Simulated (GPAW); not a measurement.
**Geometry or basis: what sets the conductance of a Fe chain with a Mg atom bridging one bond**

Aim: the conductance of a Fe chain with a Mg atom bridging one bond after relaxation, and whether geometry, basis or functional moves it most.

Program: GPAW 26.7.0. Level of theory: GPAW LCAO, PAW setups; relaxation of the junction within the symmetry of its start, lead ends held, in the first sound run; inputs show where later runs differ. Results are calculated unless marked as measured.

## (1) The structure

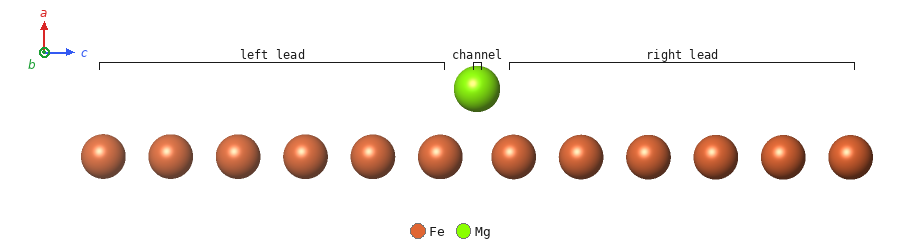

The starting structure, seen from the side, with the c axis across the page (iron orange, magnesium green).

The cell holds 13 atoms: 12 Fe and 1 Mg. Its edges and angles: a = 9.000 Å, b = 9.000 Å, c = 27.320 Å, α = 90.0°, β = 90.0°, γ = 90.0°. Regions: left lead, 6 atoms (6 Fe); channel, 1 atom (1 Mg); right lead, 6 atoms (6 Fe). Vacuum lies along a and b. The structure is stacked along c, and the current runs across the ab planes.

## (2) Relaxation

Transmission follows bond lengths closely, so the atoms between the held lead ends are relaxed first, within whatever symmetry the start has.

File run.py:

```python
import json
from ase import Atoms
from ase.constraints import FixAtoms
from ase.optimize import BFGS
from gpaw import GPAW, FermiDirac

device = Atoms(
    ['Fe', 'Fe', 'Fe', 'Fe', 'Fe', 'Fe', 'Mg', 'Fe', 'Fe', 'Fe', 'Fe', 'Fe', 'Fe'],
    positions=[
        [4.50000, 4.50000, 1.13000],
        [4.50000, 4.50000, 3.39000],
        [4.50000, 4.50000, 5.65000],
        [4.50000, 4.50000, 7.91000],
        [4.50000, 4.50000, 10.17000],
        [4.50000, 4.50000, 12.43000],
        [6.77157, 4.50000, 13.66000],
        [4.50000, 4.50000, 14.89000],
        [4.50000, 4.50000, 17.15000],
        [4.50000, 4.50000, 19.41000],
        [4.50000, 4.50000, 21.67000],
        [4.50000, 4.50000, 23.93000],
        [4.50000, 4.50000, 26.19000]],
    cell=[[9.0, 0.0, 0.0], [0.0, 9.0, 0.0], [0.0, 0.0, 27.32]],
    pbc=True,
    magmoms=[3.0, 3.0, 3.0, 3.0, 3.0, 3.0, 0.0, 3.0, 3.0, 3.0, 3.0, 3.0, 3.0])

device.set_constraint(FixAtoms([0, 1, 2, 3, 4, 8, 9, 10, 11, 12]))
device.calc = GPAW(mode='lcao', basis='dzp', xc='PBE', h=0.18,
                   kpts={'size': (1, 1, 3), 'gamma': True},
                   symmetry={'tolerance': 1e-3, 'extra_ids': [1, 1, 1, 1, 1, 0, 0, 0, 1, 1, 1, 1, 1]},
                   occupations=FermiDirac(0.1), maxiter=250,
                   mixer=dict(beta=0.05, nmaxold=8, weight=100.0),
                   convergence=dict(density=0.0001), txt='relax.txt')
path = []
opt = BFGS(device, maxstep=0.15)
opt.attach(lambda: path.append((device.get_potential_energy(), device.positions.tolist(), device.get_forces().tolist())))
relaxed = bool(opt.run(fmax=0.05, steps=50))
json.dump(dict(relaxed=relaxed, path=path, positions=device.positions.tolist(), moments=device.get_magnetic_moments().tolist(),
               forces=device.get_forces(apply_constraint=False).tolist()), open('result.json', 'w'))
```

Launch:

```bash
> OMP_NUM_THREADS=1 OPENBLAS_NUM_THREADS=1 python run.py
```

What it wrote:

```text
Step          Energy          fmax
BFGS:    0      -58.773701        0.636716
BFGS:    1      -58.788908        0.594218
BFGS:    2      -58.877721        0.080659
BFGS:    3      -58.878040        0.076190
BFGS:    4      -58.878567        0.077386
BFGS:    5      -58.883171        0.142556
BFGS:    6      -58.891653        0.269777
BFGS:    7      -58.903135        0.378309
BFGS:    8      -58.918047        0.461766
BFGS:    9      -58.930138        0.496080
BFGS:   10      -58.942899        0.467886
BFGS:   11      -58.977742        0.484895
BFGS:   12      -58.992787        0.410173
BFGS:   13      -59.007833        0.407107
BFGS:   14      -59.020739        0.334652
BFGS:   15      -59.036804        0.135242
BFGS:   16      -59.039925        0.032252
```

Run time: 31 min. Hardware: 1 thread of Arm Neoverse V1, shared host; peak memory 1.5 GiB.

Step by step:

| step | energy less that of the first step (eV) | largest force (eV/Å) |
| --- | --- | --- |
| 1 | 0.0000 | 0.6367 |
| 2 | -0.0151 | 0.5942 |
| 3 | -0.1007 | 0.0807 |
| 4 | -0.1013 | 0.0762 |
| 5 | -0.1020 | 0.0774 |
| 6 | -0.1071 | 0.1426 |
| 7 | -0.1163 | 0.2698 |
| 8 | -0.1294 | 0.3783 |
| 9 | -0.1452 | 0.4618 |
| 10 | -0.1561 | 0.4961 |
| 11 | -0.1666 | 0.4679 |
| 12 | -0.1954 | 0.4849 |
| 13 | -0.2117 | 0.4102 |
| 14 | -0.2267 | 0.4071 |
| 15 | -0.2399 | 0.3347 |
| 16 | -0.2598 | 0.1352 |
| 17 | -0.2648 | 0.0323 |

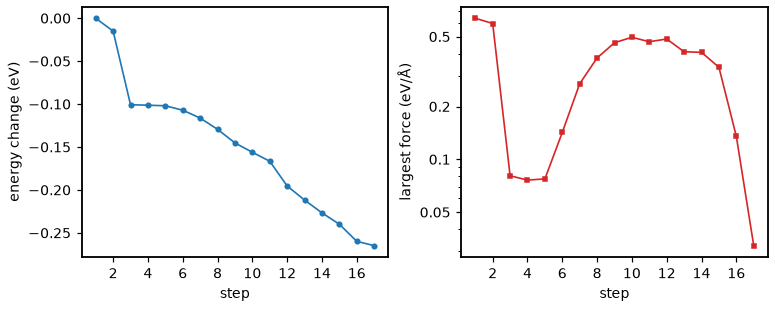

Energy and largest force along the relaxation.

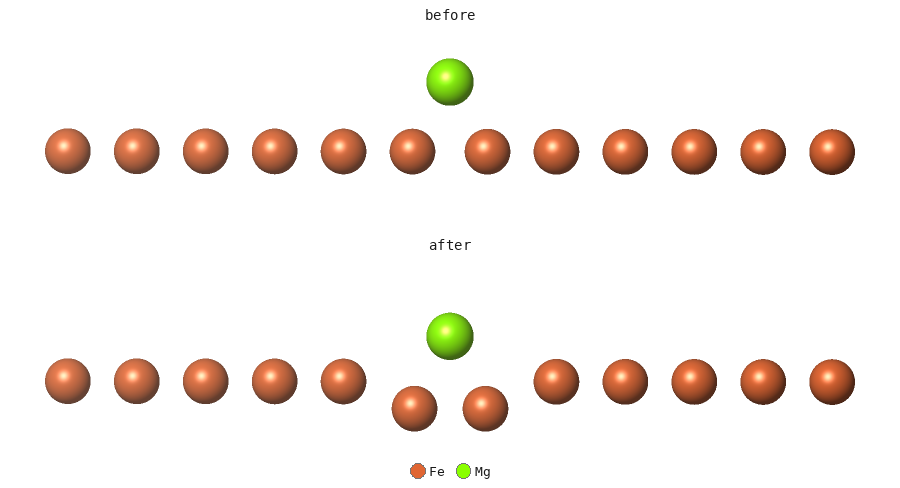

The structure before and after the relaxation, drawn at the same scale.

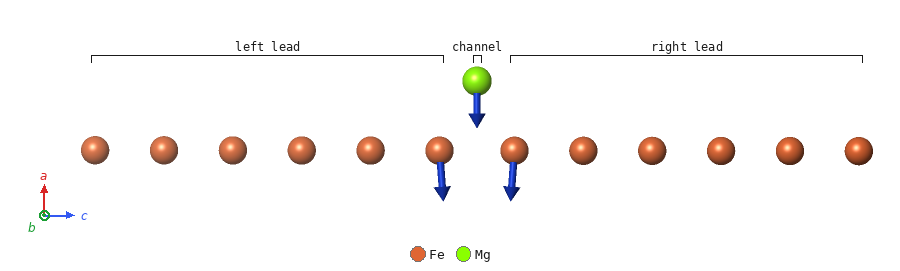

Displacements in the relaxation, exaggerated; the longest in the cell stands for 0.89 Å.

The atoms that moved most (Å):

| atom | dx | dy | dz | length |
| --- | --- | --- | --- | --- |
| Fe6 | -0.885 | 0.000 | 0.067 | 0.887 |
| Fe8 | -0.885 | 0.000 | -0.067 | 0.887 |
| Mg7 | -0.793 | 0.000 | 0.000 | 0.793 |

Numbers from this step:

* sum of the site moments: 37.01 μB

Site moment by atom:

| atom | site moment (μB) |
| --- | --- |
| Fe1 | 3.09 |
| Fe2 | 3.09 |
| Fe3 | 3.10 |
| Fe4 | 3.08 |
| Fe5 | 3.11 |
| Fe6 | 3.02 |
| Mg7 | 0.03 |
| Fe8 | 3.02 |
| Fe9 | 3.11 |
| Fe10 | 3.08 |
| Fe11 | 3.10 |
| Fe12 | 3.09 |
| Fe13 | 3.09 |

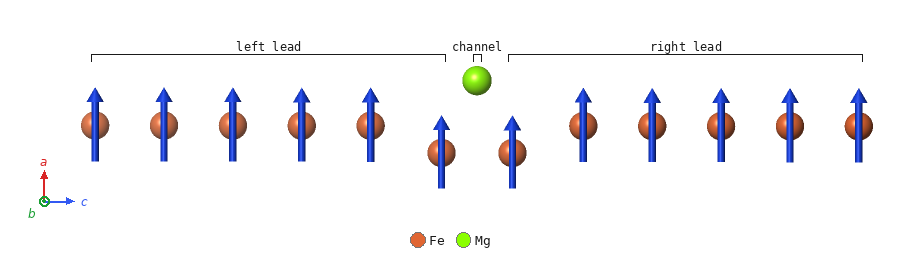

Site moment as arrows, the longest 3.11 μB. Up and down stand for the sign. Arrows give size and sign along the axis of quantisation, drawn up and down the page.

The relaxation lowered the energy of the cell by 0.265 eV (energies extrapolated to zero smearing; the optimiser's log prints free energies). The largest force left on a free atom is 0.032 eV/Å.

## (3) GPAW, dzp

Localised orbitals split the wire into layers that couple to their neighbours alone, which is what the Green's function method needs; double zeta with polarisation is the usual level for numbers.

This step: GPAW LCAO, PAW setups; Landauer transmission from Green's functions with principal layers (ASE), zero bias (GPAW 26.7.0).

File run.py:

```python
import json
import numpy as np
from ase import Atoms
from ase.transport.calculators import TransportCalculator
from gpaw import GPAW, FermiDirac
from gpaw.lcao.tools import get_lcao_hamiltonian
from scipy.linalg import eigh

# The junction with lead layers at both ends, along the third cell vector
device = Atoms(
    ['Fe', 'Fe', 'Fe', 'Fe', 'Fe', 'Fe', 'Mg', 'Fe', 'Fe', 'Fe', 'Fe', 'Fe', 'Fe'],
    positions=[
        [4.50000, 4.50000, 1.13000],
        [4.50000, 4.50000, 3.39000],
        [4.50000, 4.50000, 5.65000],
        [4.50000, 4.50000, 7.91000],
        [4.50000, 4.50000, 10.17000],
        [3.61509, 4.50000, 12.49721],
        [5.97901, 4.50000, 13.66000],
        [3.61509, 4.50000, 14.82279],
        [4.50000, 4.50000, 17.15000],
        [4.50000, 4.50000, 19.41000],
        [4.50000, 4.50000, 21.67000],
        [4.50000, 4.50000, 23.93000],
        [4.50000, 4.50000, 26.19000]],
    cell=[[9.0, 0.0, 0.0], [0.0, 9.0, 0.0], [0.0, 0.0, 27.32]],
    pbc=True,
    magmoms=[3.0, 3.0, 3.0, 3.0, 3.0, 3.0, 0.0, 3.0, 3.0, 3.0, 3.0, 3.0, 3.0])

# One principal layer of the lead: the first 3 atoms of the device
lead = Atoms(
    ['Fe', 'Fe', 'Fe'],
    positions=[
        [4.50000, 4.50000, 1.13000],
        [4.50000, 4.50000, 3.39000],
        [4.50000, 4.50000, 5.65000]],
    cell=[[9.0, 0.0, 0.0], [0.0, 9.0, 0.0], [0.0, 0.0, 6.78]],
    pbc=True,
    magmoms=[3.0, 3.0, 3.0])

settings = dict(mode='lcao', basis='dzp', xc='PBE', h=0.18,
                occupations=FermiDirac(0.1), maxiter=250,
                mixer=dict(beta=0.05, nmaxold=8, weight=100.0),
                convergence=dict(density=0.0001))
energies = np.arange(-2, 2 + 1e-9, 0.025)
eta = 0.0001
n1, n2 = 1, 1
# k and -k transmit alike, so half of the mesh across the current serves
mesh = [(i, j) for i in range(n1) for j in range(n2) if (i, j) <= (-i % n1, -j % n2)]
weights = np.array([1 if (i, j) == (-i % n1, -j % n2) else 2 for i, j in mesh]) / (n1 * n2)

# [... helper functions left out ...]
fermi_lead = ground_state(lead, (1, 1, 17), 'lead.txt')
fermi_device = ground_state(device, (1, 1, 3), 'device.txt')
# [... loop over the mesh left out, but for ...]
        # Shift the lead onto the potential of the device's first layer
        shift = ((H[:, 0, 0] - H0[:, 0, 0]) / S0[0, 0]).real.mean()
# [...]
kT = 8.617333e-5 * 300
bias = [0.1, 0.2, 0.5, 1.0, 1.5, 2.0]
# [... integrals and printing left out ...]
```

What it wrote:

```text
basis functions: device 199, principal layer 45
Fermi level: lead -1.7343 eV, device -1.7527 eV; lead shifted by 0.0038 eV
largest coupling past the next layer 5.77e-05 eV, largest misfit of the first layer 0.131 eV
  E-E_F (eV)   T up        T down      [channel counts left out]
    -2.000    3.0550e+00  6.5915e-01
    -1.975    3.0891e+00  6.4726e-01
    -1.950    3.0973e+00  6.3268e-01
    -1.925    3.0829e+00  6.1487e-01
    -1.900    3.0527e+00  5.9314e-01
    -1.875    3.0126e+00  5.6664e-01
    -1.850    2.9662e+00  5.3430e-01
    -1.825    2.9126e+00  4.9481e-01
    -1.800    2.8481e+00  4.4667e-01
    -1.775    2.7670e+00  3.8831e-01
    -1.750    2.6680e+00  3.1855e-01
    -1.725    2.5507e+00  2.3771e-01
    -1.700    2.4188e+00  1.4989e-01
    -1.675    2.2781e+00  6.6521e-02
    -1.650    2.1349e+00  9.5474e-03
    -1.625    1.9945e+00  7.6979e-03
[...]
1.825    7.2930e-01  1.4919e+00
     1.850    2.7414e-02  1.4929e+00
     1.875    9.7241e-01  1.4477e+00
     1.900    9.9858e-01  1.1571e+00
     1.925    9.9390e-01  7.3788e-01
     1.950    9.8889e-01  7.7857e-01
     1.975    9.8502e-01  7.9922e-01
     2.000    9.8207e-01  8.0740e-01
conductance at 300 K: 1.8803 G0 a cell; thermopower -7.515 uV/K
current from the zero-bias T(E) at 0.1 V: 14.632 uA
current from the zero-bias T(E) at 0.2 V: 29.362 uA
current from the zero-bias T(E) at 0.5 V: 72.241 uA
current from the zero-bias T(E) at 1.0 V: 140.68 uA
current from the zero-bias T(E) at 1.5 V: 207.65 uA
current from the zero-bias T(E) at 2.0 V: 266.71 uA
```

Run time: 6.2 min. Hardware: 1 thread; peak memory 1.6 GiB.

This step gave:

```
conductance                                    : 1.880 G₀
largest coupling past the next principal layer : 5.77e-5 eV
largest misfit of the first principal layer    : 0.1307 eV
shift that aligns the lead                     : 0.003841 eV
basis functions of the junction                : 199
basis functions of a principal layer           : 45
transmission at the Fermi level, spin up       : 0.9991
transmission at the Fermi level, spin down     : 2.543
```

Each spin. Table of transmission, zone mean by energy, zero at the Fermi level:

| energy (eV) | T, spin up | T, spin down |
| --- | --- | --- |
| -2.000 | 3.06 | 0.659 |
| -1.800 | 2.85 | 0.447 |
| -1.600 | 1.86 | 0.0795 |
| -1.400 | 1.15 | 0.914 |
| -1.200 | 0.844 | 1.04 |
| -1.000 | 0.868 | 1.12 |
| -0.800 | 0.935 | 1.69 |
| -0.600 | 0.978 | 2.59 |
| -0.400 | 0.989 | 1.78 |
| -0.200 | 0.996 | 1.94 |
| 0.000 | 0.999 | 2.54 |
| 0.100 | 0.999 | 3.11 |
| 0.200 | 0.999 | 3.37 |
| 0.225 | 0.999 | 3.46 |
| 0.400 | 0.997 | 3.20 |
| 0.600 | 0.995 | 2.37 |
| 0.800 | 0.993 | 2.82 |
| 1.000 | 0.991 | 3.05 |
| 1.200 | 0.992 | 2.59 |
| 1.400 | 0.999 | 1.92 |
| 1.600 | 0.904 | 1.51 |
| 1.675 | 0.924 | 1.46 |
| 1.800 | 0.861 | 1.48 |
| 2.000 | 0.982 | 0.807 |

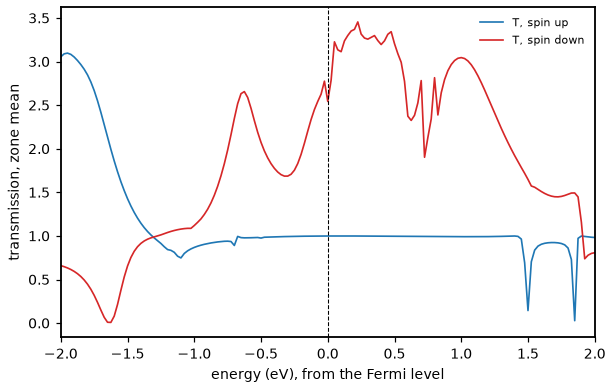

Transmission, zone mean, plotted against energy.

Not self-consistent under bias; the bias window is split evenly. Table of current through one cell, from the zero-bias transmission by bias:

| bias (V) | current through one cell, from the zero-bias transmission (μA) |
| --- | --- |
| 0.100 | 14.6 |
| 0.200 | 29.4 |
| 0.500 | 72.2 |
| 1.000 | 141 |
| 1.500 | 208 |
| 2.000 | 267 |

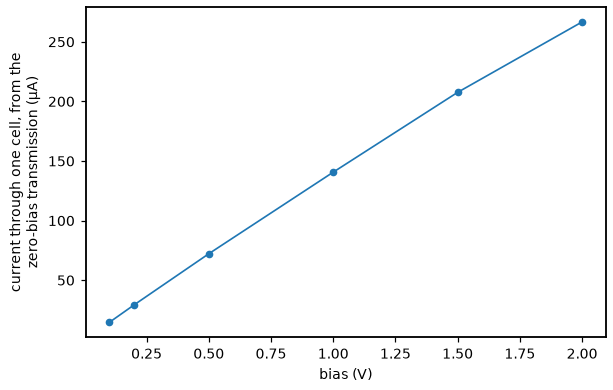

Current through one cell, from the zero-bias transmission against bias.

The transmission of the three most open eigenchannels by energy, zero at the Fermi level:

| energy (eV) | channel 1 up | channel 2 up | channel 3 up | channel 1 down | channel 2 down | channel 3 down |
| --- | --- | --- | --- | --- | --- | --- |
| -2.000 | 0.996 | 0.928 | 0.588 | 0.659 | 0 | 0 |
| -1.500 | 0.804 | 0.299 | 0.283 | 0.655 | 0 | 0 |
| -1.000 | 0.868 | 7.0e-12 | 1.2e-12 | 0.998 | 0.0730 | 0.0403 |
| -0.500 | 0.975 | 0 | 0 | 0.836 | 0.777 | 0.370 |
| 0.000 | 0.999 | 0 | 0 | 0.998 | 0.882 | 0.648 |
| 0.500 | 0.996 | 0 | 0 | 0.962 | 0.817 | 0.574 |
| 1.000 | 0.991 | 0 | 0 | 0.964 | 0.816 | 0.793 |
| 1.500 | 0.144 | 0 | 0 | 0.778 | 0.607 | 0.262 |
| 2.000 | 0.982 | 0 | 0 | 0.807 | 1.5e-10 | 1.2e-11 |

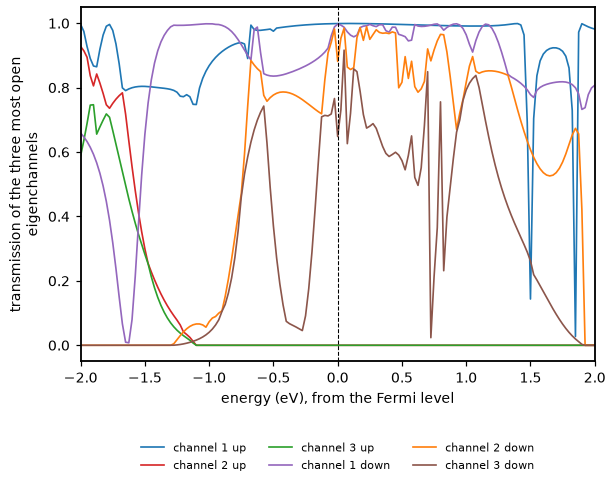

Transmission of the three most open eigenchannels against energy.

Couplings past the next layer reach 5.8e-5 eV, small enough to drop; the matrix elements of the cell's first layer differ from the bulk lead's by up to 0.13 eV. That layer keeps its own values in the calculation, and only beyond it is the lead taken as perfect. The Fermi levels of lead and junction count from different zeros of potential, one for each periodic cell; with both set to zero, the small remaining shift is what aligns them. By hand: G = 1.880 × 77.48 μS = 146 μS, a resistance of 6.86 kΩ; at 0.1 V a linear junction would pass 14.6 μA, and the integral over the bias window gives 14.6 μA.

(Part 1 of 3 ends here.)

[Logs are printed without paths, hosts, clocks, repeated set-up lines and the standing remarks that a program may print on its own settings, such as how far it seeks lower states.]

[Hosts, paths, dates, database ids (printed as entryN), source tags and the programs' standing remarks are cut or masked in the printed files.]
